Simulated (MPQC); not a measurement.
# One shape, several levels: H2O3 (trioxidane)

Wanted: a comparison of 4 runs (HF/6-311G**, B3LYP/STO-3G, B3LYP/6-31G*, MP2/STO-6G) of H2O3 (trioxidane). 

The calculation is run with MPQC 2.3.1.

2 further runs of the same task are left out: 2 set aside as unsound or not needed.

### Step 1. The system as given

H2O3: 5 atoms, total charge 0, spin state singlet. As SMILES, `OOO`. The coordinates come from a GFN2-xTB relaxation. This is a higher conformer, about 11 kJ/mol above the lowest found by a separate search.

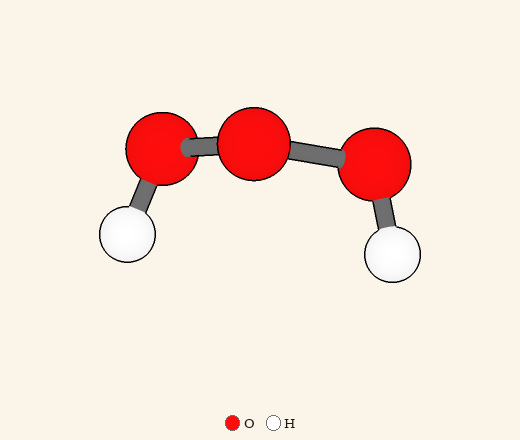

The structure, seen from a chosen angle (oxygen red, hydrogen white).

### Step 2. Energy and forces at HF/6-311G(d,p) (run 1)

Input file run.in:

```
% H2O3
molecule<Molecule>: (
    symmetry = c1
    unit = angstrom
    { atoms geometry } = {
        O  [ -0.984020      -0.692710      -0.137760 ]
        O  [ -0.127030      -0.049090       0.747210 ]
        O  [ 1.176430      -0.056790       0.262120 ]
        H  [ -1.378730      -0.001520      -0.695970 ]
        H  [ 1.313340       0.800110      -0.175600 ]
    }
)
basis<GaussianBasisSet>: (
    name = "6-311G**"
    molecule = $:molecule
    basisdir = "."
    puream = yes
)
mpqc: (
    checkpoint = no
    savestate = no
    restart = no
    do_energy = yes
    do_gradient = yes
    optimize = no
    mole<CLHF>: (
        molecule = $:molecule
        basis = $:basis
        total_charge = 0
        memory = 1000000000
        print_evals = yes
        print_npa = yes
        maxiter = 120
        value_accuracy = 1e-08
        guess_wavefunction<CLHF>: (
            molecule = $:molecule
            total_charge = 0
            memory = 1000000000
            value_accuracy = 1e-3
            basis<GaussianBasisSet>: (
                name = "STO-3G"
                molecule = $:molecule
            )
        )
    )
)
```

The basis set 6-311G** is read from a file made from the Basis Set Exchange's data (not shown).

Started as:

```bash
$ mpqc -o run.out run.in
```

Standard output:

```text
MPQC: Massively Parallel Quantum Chemistry
[...]
      CLSCF::init: total charge = 0
[...]
      nbasis = 17
[...]
      iter     1 energy = -221.4131271888 delta = 5.24112e-01
[...]
  LUMO is    14   A =   0.131480
  total scf energy = -225.5998008221
[...]
Value of the MolecularEnergy: -225.5998008221
  Gradient of the MolecularEnergy:
      1   -0.0093140077
      2   -0.0213791977
      3    0.0060607237
      4   -0.0027205737
      5   -0.0022066921
      6    0.0171639939
      7    0.0166350076
      8   -0.0139520559
      9    0.0101104265
     10   -0.0160814274
     11    0.0146181446
     12   -0.0196195265
[...]
      symmetry = c1
[...]
```

Wall time 7.8 s (1 thread of Intel Xeon 6975P-C (Granite Rapids), shared host); peak memory 0.36 GiB.

### Step 3. Energy and forces at B3LYP/STO-3G (run 2)

Input file run.in:

```
% H2O3
molecule<Molecule>: (
   symmetry = c1
   unit = angstrom
   { atoms geometry } = {
      O  [ -0.984020 -0.692710 -0.137760 ]
      O  [ -0.127030 -0.049090 0.747210 ]
      O  [ 1.176430 -0.056790 0.262120 ]
      H  [ -1.378730 -0.001520 -0.695970 ]
      H  [ 1.313340 0.800110 -0.175600 ]
   }
)
basis<GaussianBasisSet>: (
   name = "STO-3G"
   molecule = $:molecule
   basisdir = "."
   puream = yes
)
mpqc: (
   checkpoint = no
   savestate = no
   restart = no
   do_energy = yes
   do_gradient = yes
   optimize = no
   mole<CLKS>: (
      molecule = $:molecule
      basis = $:basis
      total_charge = 0
      memory = 1000000000
      print_evals = yes
      print_npa = yes
      maxiter = 120
      value_accuracy = 1e-08
      functional<StdDenFunctional>: ( name = "B3LYP" )
      integrator<RadialAngularIntegrator>: ( grid = xfine )
      guess_wavefunction<CLHF>: (
         molecule = $:molecule
         total_charge = 0
         memory = 1000000000
         value_accuracy = 1e-3
         basis<GaussianBasisSet>: (
            name = "STO-2G"
            molecule = $:molecule
         )
      )
   )
)
```

The basis set STO-3G is read from a file made from the Basis Set Exchange's data (not shown).

Started as:

```bash
$ mpqc -o run.out run.in
```

Standard output:

```text
MPQC: Massively Parallel Quantum Chemistry
[...]
      CLSCF::init: total charge = 0
[...]
      nbasis = 17
[...]
      iter     1 energy = -214.7914690351 delta = 5.24009e-01
[...]
  Integrated electron density error = -0.000565212403
  iter     1 energy = -223.5611807023 delta = 5.54401e-01
  Integrated electron density error = -0.000001095552
  iter     2 energy = -223.5742396702 delta = 2.84742e-02
[...]
  Integrated electron density error = 0.000000137065
  iter     8 energy = -223.5755874939 delta = 7.64905e-07
  Integrated electron density error = 0.000000137066
  iter     9 energy = -223.5755874955 delta = 3.97220e-07
  Integrated electron density error = 0.000000137066
  iter    10 energy = -223.5755874955 delta = 3.86688e-08
[...]
  LUMO is    14   A =   0.187724
  total scf energy = -223.5755874955
[...]
  Integrated electron density error = 0.000000136812
  Total Gradient:
[...]
Value of the MolecularEnergy: -223.5755874955
  Gradient of the MolecularEnergy:
      1    0.0053834827
      2    0.1020015084
      3    0.0030388273
      4    0.0271585903
      5   -0.0489596437
      6   -0.0706515850
      7   -0.0579854427
      8    0.0842283925
      9   -0.0071471719
     10    0.0241377081
     11   -0.0648510538
     12    0.0402802562
[...]
        symmetry = c1
[...]
```

Wall time 3.3 s (1 thread of Intel Xeon 6975P-C (Granite Rapids), shared host).

Run 3 isn't shown in full; the table further down has it.

### Step 4. The energy at MP2/STO-6G (run 4)

Input file input.in:

```
% job: H2O3
memory: 1000000000
symmetry: c1
frozen_docc: 0
method: MP2
checkpoint: no
molecule: (bohr)
  O     -1.85952830    -1.30903218    -0.26032867
  O     -0.24005191    -0.09276666     1.41202226
  O      2.22313050    -0.10731755     0.49533501
  H     -2.60542210    -0.00287238    -1.31519269
  H      2.48185291     1.51198877    -0.33183591
basis: STO-6G
```

Started as:

```bash
$ mpqc input.in > input.out
```

Standard output:

```text
MPQC: Massively Parallel Quantum Chemistry
[...]
  CLSCF::init: total charge = 0
[...]
  nbasis = 17
[...]
  iter     1 energy = -223.5562793908 delta = 5.24030e-01
[...]
  LUMO is    14   A =   0.422042
  total scf energy = -224.7025770356
[...]
  MP2 correlation energy [au]:         -0.116200339045
  MP2 energy [au]:                   -224.818777374666
Value of the MolecularEnergy: -224.8187773747
[...]
        symmetry = c1
[...]
```

Wall time 0.68 s (1 thread of Intel Xeon 6975P-C (Granite Rapids), shared host).

### Step 5. The series

```tsv
run	level	starting guess	integration grid	energy (Eh)	HOMO energy (eV)	LUMO energy (eV)	HOMO–LUMO gap (eV)	wall time
1	HF/6-311G**	STO-3G	–	-225.599801	-13.33	3.58	16.90	7.8 s
2	B3LYP/STO-3G	STO-2G	xfine	-223.575587	-4.13	5.11	9.24	3.3 s
3	B3LYP/6-31G* (spherical functions)	huckel STO-3G	xfine	-226.664565	-7.78	0.56	8.34	14 s
4	MP2/STO-6G	program's own	–	-224.818777	-10.15	11.48	21.64	0.68 s
```

### Step 6. What came out

| quantity | value |
| --- | --- |
| run 4: total energy | -224.81878 Eh |
| run 4: HOMO energy (Hartree–Fock orbitals) | -10.15 eV |
| run 4: LUMO energy (Hartree–Fock orbitals) | 11.48 eV |
| run 4: HOMO–LUMO gap (Hartree–Fock orbitals) | 21.64 eV |
| run 4: correlation energy | -116.2 mEh |

Over runs 1, 2, 3 the HOMO–LUMO gap runs from 8.34 eV (B3LYP/6-31G*) to 16.90 eV (HF/6-311G**). The two ends differ in method and basis. In runs 2, 4 the basis is minimal, so the values are rough. All runs together took 26 s, the longest 14 s.
